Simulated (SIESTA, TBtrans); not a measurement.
# Transport through 7 atomic layers of Ge(001) between NiSi2(001) leads (relaxed at zero bias, lead layers held), part 2 of 3

A study of how the conductance of 7 atomic layers of Ge(001) between NiSi2(001) leads (relaxed at zero bias, lead layers held) changes with the level of theory. The current runs along the third cell vector; the first and last atoms are layers of the leads.

SIESTA 5.4.2 and TBtrans 5.4.2; PBE, numerical atomic orbitals (DZP), PseudoDojo norm-conserving files converted to PSML; other levels are named step by step (the session's first sound run).

So far. Step 2 (Relaxation with the leads held): The path lists 10 of the run's 12 geometries, picked evenly, with step numbers rebuilt afterwards that can be off by one. From the first geometry to the last the energy changes by -0.834 eV. Step 3 (Bulk run of the lead): SIESTA lists orbital radii in bohr. The longest on the lead's atoms, 6.84 bohr, is 3.62 Å, so two such orbitals overlap up to 7.24 Å; the nearest atoms of layers two apart are 12.39 Å apart.

### 4. Self-consistent junction, 0 V, case PBE, DZP, periodic

This step: PBE, numerical atomic orbitals (DZP), PseudoDojo norm-conserving files converted to PSML; periodic run of the junction (SIESTA 5.4.2).

System of this step: 7 atomic layers of Ge(001) between NiSi2(001) leads as built, then relaxed. The cell holds 45 atoms: 12 Ni, 26 Si and 7 Ge. Cell: a = 3.847 Å, b = 3.847 Å, c = 44.632 Å, α = 90.0°, β = 90.0°, γ = 90.0°. Regions: left electrode layer, 12 atoms (4 Ni and 8 Si); scattering region, 21 atoms (4 Ni, 10 Si and 7 Ge); right electrode layer, 12 atoms (4 Ni and 8 Si). The structure's axis is c.

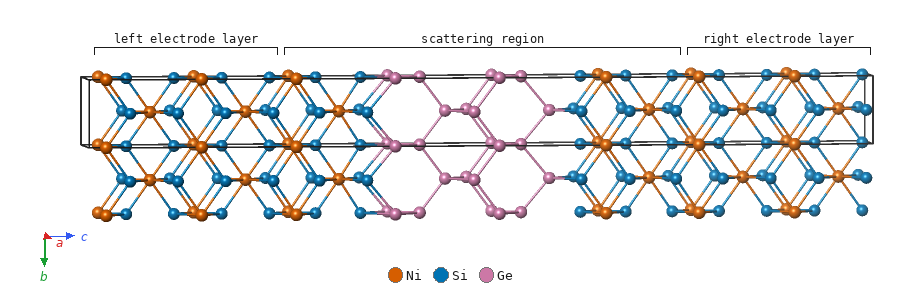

The cell of this step (nickel orange, silicon blue, germanium pink). 1×2×1 cells are drawn. Some periodic images of atoms are drawn too.

The junction runs as a periodic cell, and its Hamiltonian is saved for the transmission.

DEV.fdf

```
SystemLabel DEV
NumberOfAtoms 45
NumberOfSpecies 3
%block ChemicalSpeciesLabel
  1 28 Ni
  2 14 Si
  3 32 Ge
%endblock ChemicalSpeciesLabel
LatticeConstant 1.0 Ang
%block LatticeVectors
  3.846661 0.000000 0.000000
  0.000000 3.846661 0.000000
  0.000000 0.000000 44.632000
%endblock LatticeVectors
AtomicCoordinatesFormat Ang
%block AtomicCoordinatesAndAtomicSpecies
  0.000000 0.000000 0.680000 1
  1.923330 0.000000 2.040000 2
  0.000000 1.923330 2.040000 2
  1.923330 1.923330 3.400000 1
  1.923330 0.000000 4.760000 2
  0.000000 1.923330 4.760000 2
  0.000000 0.000000 6.120000 1
  1.923330 0.000000 7.480000 2
  0.000000 1.923330 7.480000 2
  1.923330 1.923330 8.840000 1
  1.923330 0.000000 10.200000 2
  0.000000 1.923330 10.200000 2
  -0.000000 -0.000000 11.508282 1
  1.923330 -0.000000 12.821080 2
  -0.000000 1.923330 12.823559 2
  1.923330 1.923332 14.145612 1
  1.923333 0.000002 15.383001 2
  0.000000 1.923330 15.540298 2
  0.000000 -0.000001 17.146588 3
  1.923331 0.000000 18.749752 3
  1.923331 1.923331 20.200103 3
  0.000000 1.923331 21.634563 3
  -0.000001 -0.000002 23.071324 3
  1.923329 0.000000 24.522372 3
  1.923330 1.923331 26.130364 3
  1.923336 0.000000 27.901882 2
  -0.000001 1.923337 27.738771 2
  0.000007 0.000019 29.141308 1
  1.923334 -0.000000 30.484420 2
  -0.000000 1.923338 30.483512 2
  1.923330 1.923331 31.811504 1
  1.923331 0.000000 33.131785 2
  -0.000000 1.923331 33.129698 2
  0.000000 0.000000 34.432000 1
  1.923330 0.000000 35.792000 2
  0.000000 1.923330 35.792000 2
  1.923330 1.923330 37.152000 1
  1.923330 0.000000 38.512000 2
  0.000000 1.923330 38.512000 2
  0.000000 0.000000 39.872000 1
  1.923330 0.000000 41.232000 2
  0.000000 1.923330 41.232000 2
  1.923330 1.923330 42.592000 1
  1.923330 0.000000 43.952000 2
  0.000000 1.923330 43.952000 2
%endblock AtomicCoordinatesAndAtomicSpecies
XC.Functional GGA
XC.Authors PBE
PAO.BasisSize DZP
PAO.EnergyShift 0.01 Ry
PAO.SplitNorm 0.15
Mesh.Cutoff 300 Ry
ElectronicTemperature 300 K
Spin non-polarized
MaxSCFIterations 200
SCF.MustConverge true
SCF.DM.Tolerance 0.0001
SCF.H.Tolerance 0.001 eV
SCF.Mixer.Method Pulay
SCF.Mixer.Weight 0.05
SCF.Mixer.History 10
WriteMullikenPop 1
%block kgrid.MonkhorstPack
  8 0 0 0.0
  0 8 0 0.0
  0 0 2 0.0
%endblock kgrid.MonkhorstPack
%block TS.Elecs
  Left
  Right
%endblock TS.Elecs
%block TS.Elec.Left
  HS ELEC.TSHS
  DM-init bulk
  chemical-potential Left
  semi-inf-direction -A3
  electrode-position 1
  bulk true
  Eta 0.0001 eV
  Out-of-core true
  tbt.Out-of-core false
%endblock TS.Elec.Left
%block TS.Elec.Right
  HS ELEC.TSHS
  DM-init bulk
  chemical-potential Right
  semi-inf-direction +A3
  electrode-position end -1
  bulk true
  Eta 0.0001 eV
  Out-of-core true
  tbt.Out-of-core false
%endblock TS.Elec.Right
%block TS.ChemPots
  Left
  Right
%endblock TS.ChemPots
%block TS.ChemPot.Left
  mu V/2
  contour.eq
    begin
      C-Left
      T-Left
    end
%endblock TS.ChemPot.Left
%block TS.Contour.C-Left
  part circle
  from -130.0 eV + V/2 to -10 kT + V/2
  points 40
  method g-legendre
%endblock TS.Contour.C-Left
%block TS.Contour.T-Left
  part tail
  from prev to inf
  points 10
  method g-fermi
%endblock TS.Contour.T-Left
%block TS.ChemPot.Right
  mu -V/2
  contour.eq
    begin
      C-Right
      T-Right
    end
%endblock TS.ChemPot.Right
%block TS.Contour.C-Right
  part circle
  from -130.0 eV - V/2 to -10 kT - V/2
  points 40
  method g-legendre
%endblock TS.Contour.C-Right
%block TS.Contour.T-Right
  part tail
  from prev to inf
  points 10
  method g-fermi
%endblock TS.Contour.T-Right
TS.Elecs.Neglect.Principal true
TS.Contours.Eq.Pole 2.5 eV
%block TS.Contours.nEq
  neq
%endblock TS.Contours.nEq
%block TS.Contour.nEq.neq
  part line
  from -|V|/2 - 5 kT to |V|/2 + 5 kT
  delta 0.02 eV
  method mid-rule
%endblock TS.Contour.nEq.neq
Diag.ParallelOverK true
SaveElectrostaticPotential true
DM.UseSaveDM true
SolutionMethod diagon
TS.HS.Save true
```

Run with:

```
$ OMP_NUM_THREADS=1 mpirun -n 8 siesta DEV.fdf > periodic.scf0.out
```

The log of the run:

```text
[set-up: chosen lines alone; mixer, timer, moment and ruler lines and repeats of a warning are left out throughout]
                           *  WELCOME TO SIESTA  *
reinit: Reading from file DEV.fdf
reinit: System Label: DEV
Semicore shell(s) with  8 electrons included in the valence for Ni
Semicore shell(s) with 10 electrons included in the valence for Ge
# WARNING: This information might be incomplete!
siesta: System type = bulk
initatomlists: Number of atoms, orbitals, and projectors:     45   692   810
redata: Spin configuration                          = none
redata: Mesh Cutoff                                 =   300.0000 Ry
redata: Max. number of SCF Iter                     =      200
Total number of electrons:   418.000000
siesta: k-grid: Number of k-points = 77
Attempting to read DM from file... Failed...
InitMesh: MESH = 48 x 48 x 480 = 1105920
InitMesh: Mesh cutoff (required, used) =   300.000   319.663 Ry
[...]
iscf     Eharris(eV)        E_KS(eV)     FreeEng(eV)     dDmax    Ef(eV) dHmax(eV)
   scf:    1   -73189.578792   -74301.556973   -74301.576468  1.605320 -2.467170 87.953105
   scf:    2   -56544.930556   -68997.110442   -68997.150867  0.570248 -3.435456571.952870
   scf:    3   -73758.386642   -74637.769871   -74637.791087  0.661590 -3.037098 71.783613
   scf:    4   -74770.117970   -74716.315160   -74716.338815  0.101469 -3.064412 35.428878
   scf:    5   -74612.563712   -74727.862361   -74727.895163  0.218742 -3.453647 55.926319
   scf:    6   -74729.561976   -74735.142372   -74735.180195  0.053354 -3.473297 47.442081
   scf:    7   -74784.643431   -74763.861442   -74763.895694  0.050786 -3.532351 28.643580
   scf:    8   -74783.575333   -74778.650418   -74778.679085  0.040759 -3.603697  7.263582
   scf:    9   -74771.539322   -74777.467097   -74777.496501  0.019749 -3.630119 10.914705
   scf:   10   -74780.091396   -74779.070493   -74779.098988  0.009910 -3.628941  4.885180
   scf:   11   -74779.770072   -74779.655523   -74779.685213  0.021659 -3.631926  1.353535
   scf:   12   -74775.455225   -74778.388319   -74778.418069  0.036188 -3.642468  9.998394
   scf:   13   -74780.381663   -74779.784149   -74779.814392  0.009163 -3.653555  2.975947
   scf:   14   -74779.902887   -74779.919415   -74779.950612  0.010218 -3.660048  0.510869
   scf:   15   -74779.933238   -74779.932810   -74779.964316  0.008543 -3.663250  0.461198
   scf:   16   -74779.938993   -74779.937912   -74779.969611  0.003442 -3.665210  0.130817
   scf:   17   -74779.940004   -74779.939205   -74779.970908  0.002076 -3.665266  0.119895
   scf:   18   -74779.940313   -74779.939873   -74779.971526  0.001374 -3.665538  0.051549
   scf:   19   -74779.940116   -74779.940024   -74779.971678  0.000683 -3.665620  0.030314
   scf:   20   -74779.940126   -74779.940086   -74779.971729  0.000306 -3.665458  0.029874
   scf:   21   -74779.940152   -74779.940127   -74779.971774  0.000347 -3.665275  0.018011
   scf:   22   -74779.940266   -74779.940201   -74779.971829  0.000354 -3.664755  0.012634
   scf:   23   -74779.940264   -74779.940234   -74779.971850  0.000180 -3.664424  0.012999
   scf:   24   -74779.940279   -74779.940257   -74779.971868  0.000205 -3.664055  0.009451
   scf:   25   -74779.940273   -74779.940266   -74779.971876  0.000200 -3.663718  0.003617
   scf:   26   -74779.940271   -74779.940269   -74779.971877  0.000055 -3.663624  0.003065
   scf:   27   -74779.940272   -74779.940271   -74779.971878  0.000046 -3.663550  0.002423
   scf:   28   -74779.940278   -74779.940274   -74779.971879  0.000075 -3.663453  0.001875
   scf:   29   -74779.940276   -74779.940275   -74779.971880  0.000039 -3.663407  0.001191
   scf:   30   -74779.940277   -74779.940276   -74779.971880  0.000058 -3.663354  0.000862
SCF Convergence by DM+H criterion
max |DM_out - DM_in|         :     0.0000581622
max |H_out - H_in|      (eV) :     0.0008620940
SCF cycle converged after 30 iterations
[...]
siesta: E_KS(eV) =           -74779.9403
[...]
Max    0.427655    constrained
[...]
siesta: Final energy (eV):
siesta:  Band Struct. =  -11729.276720
siesta:       Kinetic =   39726.794389
siesta:       Hartree =   30144.033453
siesta:         Edftu =       0.000000
siesta:       Eso     =       0.000000
siesta:    Ext. field =       0.000000
siesta:         Exch. =  -11561.210812
siesta:         Corr. =    -728.510336
siesta:     Bulk bias =       0.000000
siesta:   Exch.-corr. =  -12289.721148
siesta:  Ion-electron = -100519.707133
siesta:       Ion-ion =  -31841.339837
siesta:       Ekinion =       0.000000
siesta: D3 dispersion =       0.000000
siesta:         Total =  -74779.940276
siesta:         Fermi =      -3.663354
[...]
WARNING: BASIS_ENTHALPY and BASIS_HARRIS_ENTHALPY files are deprecated. They will be removed in future releases.
[...]
Job completed
Job completed
```

The job ended after 6.5 min (8 MPI ranks of Arm Neoverse V2, shared host; peak memory 3.1 GiB).

This step gave:

```
free energy  : -74779.9719 eV
Fermi energy : -3.663 eV
orbitals     : 692
lead step    : -0.02882 eV
```

This run is periodic; the leads' self-energies come in only at the next step. Counted from each run's Fermi level, the end layer's on-site energies lie 0.029 eV from those of the bulk electrode, a small step on average.

### 5. Transmission at zero bias, case PBE, DZP, periodic

This step: PBE, numerical atomic orbitals (DZP), PseudoDojo norm-conserving files converted to PSML; Hamiltonian of the periodic cell between leads' self-energies (TBtrans 5.4.2).

T(E) comes from the Green function of the saved Hamiltonian with both leads attached, energy by energy.

TBT.fdf

```
TS.Voltage 0 eV
TBT.HS DEV.TSHS
%block TBT.k
  14 0 0 0.0
  0 14 0 0.0
  0 0 1 0.0
%endblock TBT.k
%block TBT.Contour.line
  from -1.02 eV to 1.02 eV
  delta 0.04 eV
  method mid-rule
%endblock TBT.Contour.line
TBT.T.Bulk true
TBT.DOS.Gf true
TBT.T.Eig 0
TBT.Elecs.Eta 0.0001 eV
%include DEV.fdf
```

Run with:

```
$ OMP_NUM_THREADS=1 mpirun -n 8 tbtrans TBT.fdf > periodic.tbt0.out
```

The log of the run:

```text
[set-up: chosen lines alone; mixer, timer, moment and ruler lines and repeats of a warning are left out throughout]
                           *  WELCOME TO TBtrans  *
reinit: Reading from file TBT.fdf
reinit: System Label: DEV
tbt: Number of transport k-points = 100
tbt: Electronic temperature (reference)             =  300.0000 K
tbt: No applied bias
tbt:           >> Electrodes <<
tbt: >> Left
tbt:   Chemical shift                               =    0.000000 eV
tbt:   Electronic temperature                       =  300.000000 K
tbt:   Electrode self-energy imaginary Eta          =  0.1000E-03 eV
tbt: >> Right
tbt:   Chemical shift                               =    0.000000 eV
tbt:   Electronic temperature                       =  300.000000 K
tbt:   Electrode self-energy imaginary Eta          =  0.1000E-03 eV
ts:              >> TBtrans contour <<
 Left principal cell is perfect!
 Right principal cell is perfect!
Region (21): [A]-device
  [ 13 -- 33 ]
  [ 1 -- 12 ]
  [ 13 -- 19 ]
  [ 34 -- 45 ]
  [ 26 -- 33 ]
Region (4): [TRI] device region
tbt: [memory] sum of electrode and sparse: 26.438 MB
tbt: Estimated file size of DEV.TBT.nc: 13.532 MB
[...]
Currents (ensure entire Fermi function window):
Left -> Right, V [V] / I [A]:  0.00000     V /  0.00000     A
Left -> Right, V [V] / P [W]:  0.00000     V /  0.00000     W
```

It took 4.8 min on 8 MPI ranks; peak memory 0.56 GiB.

Numbers from this step:

- transmission at the Fermi level: 0.1772
- open channels of the lead: 0.9840
- conductance: 0.1821 G₀
- conductance per area: 9.54e13 S/m²

One spin. The transmission by energy, zero at the Fermi level:

| energy (eV) | transmission |
| --- | --- |
| -1.000 | 0.359 |
| -0.840 | 0.322 |
| -0.680 | 0.291 |
| -0.520 | 0.202 |
| -0.400 | 0.174 |
| -0.240 | 0.170 |
| -0.160 | 0.253 |
| -0.080 | 0.197 |
| 0.000 | 0.177 |
| 0.080 | 0.160 |
| 0.240 | 0.194 |
| 0.400 | 0.219 |
| 0.520 | 0.209 |
| 0.680 | 0.288 |
| 0.720 | 0.330 |
| 0.840 | 0.299 |
| 1.000 | 0.298 |

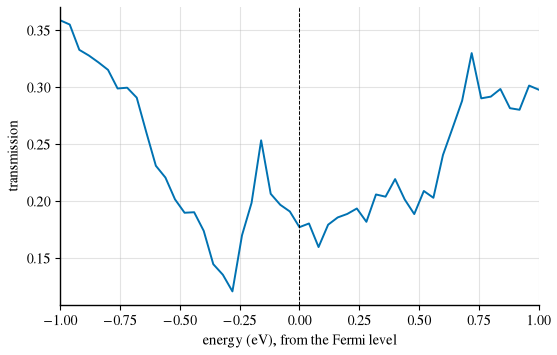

Transmission against energy.

At the mean Fermi level; k in fractions of b1, b2. Transmission by k, the first 40 of 100 rows:

| k1 | k2 | weight | t |
| --- | --- | --- | --- |
| -0.4286 | 0 | 0.0102 | 5.12e-8 |
| -0.3571 | 0 | 0.0102 | 2.95e-5 |
| -0.2857 | 0 | 0.0102 | 0.03702 |
| -0.2143 | 0 | 0.0102 | 0.3794 |
| -0.1429 | 0 | 0.0102 | 0.4041 |
| -0.07143 | 0 | 0.0102 | 0.8557 |
| 0 | 0 | 0.005102 | 1.194 |
| 0.5 | 0 | 0.005102 | 6.78e-10 |
| -0.4286 | 0.07143 | 0.0102 | 1.39e-10 |
| -0.3571 | 0.07143 | 0.0102 | 1.22e-9 |
| -0.2857 | 0.07143 | 0.0102 | 0.1324 |
| -0.2143 | 0.07143 | 0.0102 | 0.03923 |
| -0.1429 | 0.07143 | 0.0102 | 0.2012 |
| -0.07143 | 0.07143 | 0.0102 | 1.047 |
| 0 | 0.07143 | 0.0102 | 0.8784 |
| 0.07143 | 0.07143 | 0.0102 | 1.047 |
| 0.1429 | 0.07143 | 0.0102 | 0.2012 |
| 0.2143 | 0.07143 | 0.0102 | 0.03923 |
| 0.2857 | 0.07143 | 0.0102 | 0.1324 |
| 0.3571 | 0.07143 | 0.0102 | 1.22e-9 |
| 0.4286 | 0.07143 | 0.0102 | 1.39e-10 |
| 0.5 | 0.07143 | 0.0102 | 6.77e-11 |
| -0.4286 | 0.1429 | 0.0102 | 2.33e-10 |
| -0.3571 | 0.1429 | 0.0102 | 4.42e-10 |
| -0.2857 | 0.1429 | 0.0102 | 9.25e-9 |
| -0.2143 | 0.1429 | 0.0102 | 0.07224 |
| -0.1429 | 0.1429 | 0.0102 | 0.9174 |
| -0.07143 | 0.1429 | 0.0102 | 0.1924 |
| 0 | 0.1429 | 0.0102 | 0.3327 |
| 0.07143 | 0.1429 | 0.0102 | 0.1924 |
| 0.1429 | 0.1429 | 0.0102 | 0.9174 |
| 0.2143 | 0.1429 | 0.0102 | 0.07224 |
| 0.2857 | 0.1429 | 0.0102 | 9.25e-9 |
| 0.3571 | 0.1429 | 0.0102 | 4.42e-10 |
| 0.4286 | 0.1429 | 0.0102 | 2.33e-10 |
| 0.5 | 0.1429 | 0.0102 | 2.54e-10 |
| -0.4286 | 0.2143 | 0.0102 | 5.44e-10 |
| -0.3571 | 0.2143 | 0.0102 | 0.00464 |
| -0.2857 | 0.2143 | 0.0102 | 0.01427 |
| -0.2143 | 0.2143 | 0.0102 | 0.4132 |

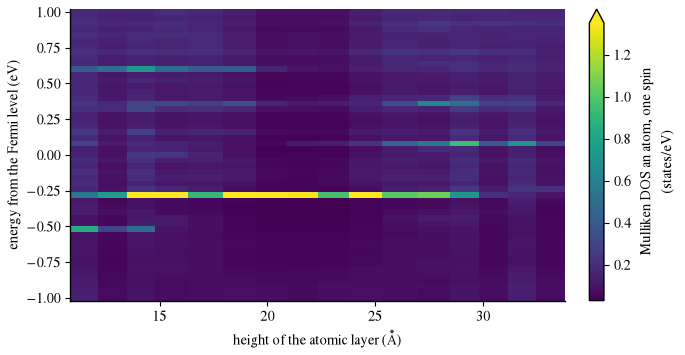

Mulliken DOS an atom, one spin over height of the atomic layer and energy from the Fermi level.

One spin. The open channels of the lead by energy, zero at the Fermi level:

```
energy (eV)  open channels of the lead
     -1.000                       1.24
     -0.800                      0.994
     -0.600                      0.954
     -0.400                      0.901
     -0.200                      0.923
      0.000                      0.984
      0.200                       1.35
      0.400                       1.42
      0.600                       1.53
      0.800                       1.82
      1.000                       1.90
```

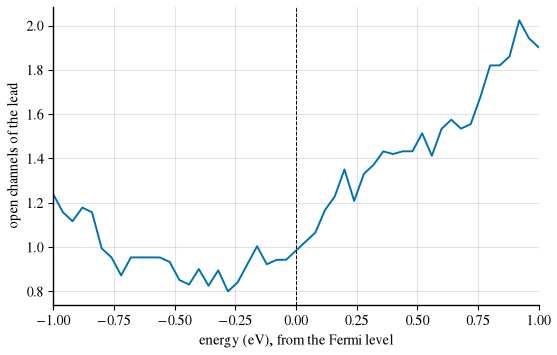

Open channels of the lead against energy.

One spin; device region. The density of states, device by energy, zero at the Fermi level; read off at these points:

| energy (eV) | density of states, device (states/eV) |
| --- | --- |
| -1.000 | 1.73 |
| -0.880 | 1.57 |
| -0.760 | 1.44 |
| -0.640 | 1.47 |
| -0.520 | 3.04 |
| -0.400 | 1.48 |
| -0.280 | 19.7 |
| -0.160 | 2.51 |
| -0.040 | 2.62 |
| 0.000 | 2.48 |
| 0.040 | 2.29 |
| 0.080 | 6.37 |
| 0.160 | 2.99 |
| 0.280 | 2.06 |
| 0.360 | 6.05 |
| 0.400 | 3.05 |
| 0.520 | 2.45 |
| 0.600 | 5.88 |
| 0.640 | 3.11 |
| 0.760 | 2.96 |
| 0.880 | 3.14 |
| 1.000 | 3.35 |

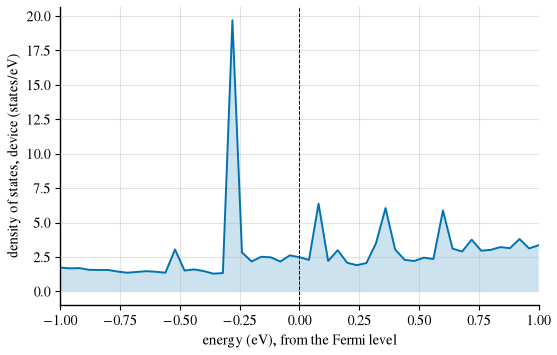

Density of states, device, plotted against energy.

The conductance is 0.182 G0. By hand: With G0 = 2e²/h = 77.48 µS, G = 0.182 × 77.48 µS = 14.1 µS, a resistance of 70.9 kΩ a cell. Per area that is a resistance of 0.0105 Ω µm², or 8.56 fΩ m² once the contact resistance of the lead's 0.9904 channels (thermal mean) is taken off.

(Continued in part 3 of 3.)

[Logs are printed without paths, hosts, clocks, repeated set-up lines and the standing remarks that a program may print on its own settings, such as how far it seeks lower states.]

[Hosts, paths, dates, database ids (printed as entryN), source tags and the programs' standing remarks are cut or masked in the printed files.]

[The hand estimate by Mott's formula is printed only where it lies within 25 % of the full integral.]
